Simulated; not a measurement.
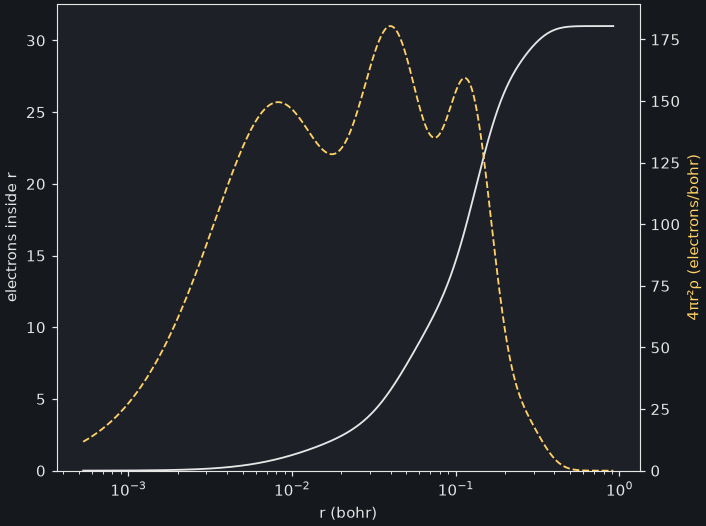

System: the Am⁶⁴⁺ ion, configuration [Ar] 3d10 4s2 4p1 (open shells shared over both j by 2j + 1). Computed with the in-house radial solver: Dirac Kohn-Sham, BLYP, spin-unpolarised, spherical densities, finite nucleus.

The plot shows the number of electrons inside radius r (solid) and the radial density 4πr²ρ (dashed).

### Read the plot.

The count levels off at 31 electrons. Half of them lie within 0.106 bohr, 90 % within 0.231 bohr and 99 % within 0.392 bohr. The radial density has minima at 0.0175 and 0.0743 bohr, where the count stands at 2.1 and 11.0; these part the shells that the density resolves.

Cost: the run behind this took 0.09 s of wall time on one thread of Arm Neoverse V2. The host was shared with other jobs, which can slow a run.
